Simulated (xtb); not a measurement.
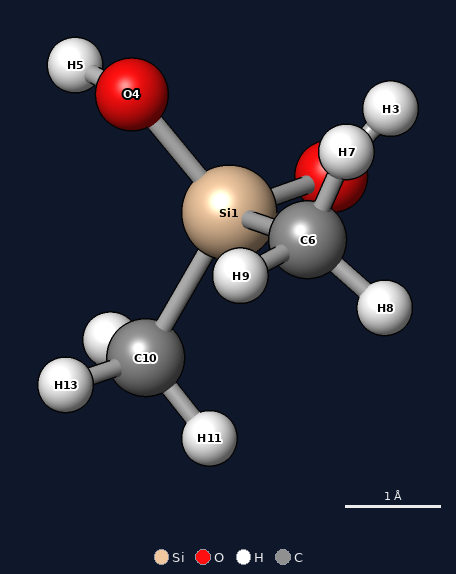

*The input geometry (ball-and-stick view, seen at a tilt; atoms are numbered from 1 in the order of the input).*

# Frequency calculation, with input and output: C$_{2}$H$_{8}$O$_{2}$Si (part 1 of 2)

System: C$_{2}$H$_{8}$O$_{2}$Si (Si(OH)2Me2), SMILES C[Si](C)(O)O.
Method: GFN2-xTB (xtb 6.7.1).

The geometry was optimised with GFN2-xTB.

## Input (struc.xyz)
```
13
start
Si     0.29161500     0.00018900     0.20714900
O      0.26668500    -0.09730800     1.84272000
H      0.59995400     0.61799900     2.37809500
O      1.82750300     0.09788000    -0.35586600
H      2.44132800    -0.61952400    -0.22204500
C     -0.50789700     1.58949100    -0.44664200
H      0.08467800     2.46126800    -0.18608600
H     -1.50269100     1.72720900    -0.03494200
H     -0.59714100     1.57086800    -1.52685100
C     -0.58919300    -1.58927800    -0.33161300
H     -1.63964200    -1.56825500    -0.06465000
H     -0.15139200    -2.46031100     0.14656100
H     -0.52380700    -1.73022900    -1.40583000
```

## File detailed.inp
```
$hess
   step=0.001
$end
```

Run as:
```bash
xtb struc.xyz --hess --gfn2 -c 0 --uhf 0 --input detailed.inp > out.txt
```

## What the program printed
```
* xtb version 6.7.1
   ID    Z sym.   atoms
    1   14 Si     1
    2    8 O      2, 4
    3    1 H      3, 5, 7-9, 11-13
    4    6 C      6, 10

           -------------------------------------------------
          |                Calculation Setup                |
           -------------------------------------------------

          program call               : xtb struc.xyz --hess --gfn2 -c 0 --uhf 0 --input detailed.inp
          coordinate file            : struc.xyz
          omp threads                :                     1

           -------------------------------------------------
          |                 G F N 2 - x T B                 |
           -------------------------------------------------

      * Hamiltonian:
        H0-scaling (s, p, d)           1.850000    2.230000    2.230000
        zeta-weighting                 0.500000
      * Dispersion:
        s8                             2.700000
        a1                             0.520000
        a2                             5.000000
        s9                             5.000000
      * Repulsion:
        kExp                           1.500000    1.000000
        rExp                           1.000000
      * Coulomb:
        alpha                          2.000000
        third order                    shell-resolved
        anisotropic                    true
        a3                             3.000000
        a5                             4.000000
        cn-shift                       1.200000
        cn-exp                         4.000000
        max-rad                        5.000000

          ...................................................
          :                      SETUP                      :
          :.................................................:
          :  # basis functions                  34          :
          :  # atomic orbitals                  33          :
          :  # shells                           19          :
          :  # electrons                        32          :
          :  max. iterations                   250          :
          :  Hamiltonian                  GFN2-xTB          :
          :  restarted?                      false          :
          :  GBSA solvation                  false          :
          :  PC potential                    false          :
          :  electronic temp.          300.0000000     K    :
          :  accuracy                    1.0000000          :
          :  -> integral cutoff          0.2500000E+02      :
          :  -> integral neglect         0.1000000E-07      :
          :  -> SCF convergence          0.1000000E-05 Eh   :
          :  -> wf. convergence          0.1000000E-03 e    :
          :  Broyden damping             0.4000000          :
          :  net charge                          0          :
          :  unpaired electrons                  0          :
          ...................................................

 iter      E             dE          RMSdq      gap      omega  full diag
   1    -18.4385563 -0.184386E+02  0.453E+00    8.54       0.0  T
   2    -18.4834243 -0.448679E-01  0.237E+00    7.55       1.0  T
   3    -18.4813648  0.205944E-02  0.123E+00    8.16       1.0  T
   4    -18.4913845 -0.100197E-01  0.453E-01    7.70       1.0  T
   5    -18.4927209 -0.133637E-02  0.167E-01    7.79       1.0  T
   6    -18.4927439 -0.230803E-04  0.348E-02    7.79       1.0  T
   7    -18.4927456 -0.162513E-05  0.753E-03    7.80       3.7  T
   8    -18.4927458 -0.244050E-06  0.283E-03    7.80       9.8  T
   9    -18.4927459 -0.551021E-07  0.642E-04    7.80      43.2  T
  10    -18.4927459  0.372114E-08  0.666E-04    7.80      41.7  T

   *** convergence criteria satisfied after 10 iterations ***

         #    Occupation            Energy/Eh            Energy/eV
      -------------------------------------------------------------
         1        2.0000           -0.7771593             -21.1476
       ...           ...                  ...                  ...
        10        2.0000           -0.4564145             -12.4197
        11        2.0000           -0.4543557             -12.3636
        12        2.0000           -0.4525457             -12.3144
        13        2.0000           -0.4517624             -12.2931
        14        2.0000           -0.4474737             -12.1764
        15        2.0000           -0.4267201             -11.6116
        16        2.0000           -0.3866132             -10.5203 (HOMO)
        17                         -0.0999864              -2.7208 (LUMO)
        18                         -0.0969473              -2.6381
        19                         -0.0742610              -2.0207
        20                          0.0513755               1.3980
        21                          0.0656866               1.7874
       ...                                ...                  ...
        33                          0.8418760              22.9086
      -------------------------------------------------------------
                  HL-Gap            0.2866268 Eh            7.7995 eV
             Fermi-level           -0.2432998 Eh           -6.6205 eV

 SCC (total)                   0 d,  0 h,  0 min,  0.007 sec
 SCC setup                      ...        0 min,  0.000 sec (  1.792%)
 Dispersion                     ...        0 min,  0.000 sec (  0.832%)
 classical contributions        ...        0 min,  0.000 sec (  0.293%)
 integral evaluation            ...        0 min,  0.001 sec ( 15.394%)
 iterations                     ...        0 min,  0.003 sec ( 47.943%)
 molecular gradient             ...        0 min,  0.002 sec ( 32.004%)
 printout                       ...        0 min,  0.000 sec (  1.590%)

         :::::::::::::::::::::::::::::::::::::::::::::::::::::
         ::                     SUMMARY                     ::
         :::::::::::::::::::::::::::::::::::::::::::::::::::::
         :: total energy             -18.303101390536 Eh    ::
         :: gradient norm              0.000048938886 Eh/a0 ::
         :: HOMO-LUMO gap              7.799512166862 eV    ::
         ::.................................................::
         :: SCC energy               -18.492727292146 Eh    ::
         :: -> isotropic ES            0.069158613052 Eh    ::
         :: -> anisotropic ES          0.004464314232 Eh    ::
         :: -> anisotropic XC          0.004541453293 Eh    ::
         :: -> dispersion             -0.006967163623 Eh    ::
         :: repulsion energy           0.189625901610 Eh    ::
         :: add. restraining           0.000000000000 Eh    ::
         :: total charge              -0.000000000000 e     ::
         :::::::::::::::::::::::::::::::::::::::::::::::::::::

           -------------------------------------------------
          |                Numerical Hessian                |
           -------------------------------------------------
step length          :   0.00100
SCC accuracy         :   0.30000
Hessian scale factor :   1.00000
frozen atoms in %    :   0.00000    0
RMS gradient         :   0.00005
estimated CPU  time      0.01 min

writing file <hessian>.

 projected vibrational frequencies (cm⁻¹)
eigval :       -0.00    -0.00     0.00     0.00     0.00     0.00
eigval :       79.20    86.57   162.27   186.06   207.54   224.18
eigval :      252.41   266.78   309.98   662.41   752.17   771.71
eigval :      778.18   806.30   815.37   819.11   875.12   894.76
eigval :      920.53  1382.96  1383.68  1486.34  1487.90  1493.64
eigval :     1494.42  3042.32  3044.63  3048.85  3050.59  3066.83
eigval :     3067.11  3668.96  3670.52
           -------------------------------------------------
          |                Property Printout                |
           -------------------------------------------------

    * Orbital Energies and Occupations

         #    Occupation            Energy/Eh            Energy/eV
      -------------------------------------------------------------
         1        2.0000           -0.7771557             -21.1475
       ...           ...                  ...                  ...
         4        2.0000           -0.5672532             -15.4357
         5        2.0000           -0.5570274             -15.1575
         6        2.0000           -0.5557833             -15.1236
         7        2.0000           -0.5151342             -14.0175
         8        2.0000           -0.4846847             -13.1889
         9        2.0000           -0.4790623             -13.0359
        10        2.0000           -0.4564161             -12.4197
        11        2.0000           -0.4543574             -12.3637
        12        2.0000           -0.4525474             -12.3144
        13        2.0000           -0.4517642             -12.2931
        14        2.0000           -0.4474771             -12.1765
        15        2.0000           -0.4267201             -11.6116
        16        2.0000           -0.3866112             -10.5202 (HOMO)
        17                         -0.0999776              -2.7205 (LUMO)
        18                         -0.0969381              -2.6378
        19                         -0.0742522              -2.0205
        20                          0.0513777               1.3981
        21                          0.0656900               1.7875
        22                          0.0869352               2.3656
        23                          0.1785684               4.8591
        24                          0.2092215               5.6932
        25                          0.2105089               5.7282
        26                          0.2301853               6.2637
        27                          0.2346158               6.3842
       ...                                ...                  ...
        33                          0.8418832              22.9088
      -------------------------------------------------------------
                  HL-Gap            0.2866337 Eh            7.7997 eV
             Fermi-level           -0.2432944 Eh           -6.6204 eV

     #   Z          covCN         q      C6AA      α(0)
     1  14 Si       3.296     0.594   117.902    22.072
     2   8 O        1.575    -0.486    22.640     6.421
     3   1 H        0.809     0.303     0.712     1.325
     4   8 O        1.575    -0.486    22.642     6.421
     5   1 H        0.809     0.303     0.712     1.325
     6   6 C        3.651    -0.205    24.922     7.170
     7   1 H        0.925     0.032     2.558     2.501
     8   1 H        0.925     0.026     2.648     2.545
     9   1 H        0.925     0.033     2.543     2.494
    10   6 C        3.651    -0.205    24.923     7.171
    11   1 H        0.925     0.033     2.543     2.494
    12   1 H        0.925     0.032     2.557     2.501
    13   1 H        0.925     0.026     2.648     2.545

 Mol. C6AA /au·bohr⁶  :       1696.915326
 Mol. C8AA /au·bohr⁸  :      50366.593907
 Mol. α(0) /au        :         66.983236

Wiberg/Mayer (AO) data.
largest (>0.10) Wiberg bond orders for each atom
```

The xtb run behind this (13 atoms in its input) took 0.42 s of wall time on one thread of Intel Xeon at 2.7 GHz. The host was shared, so the time is rough.
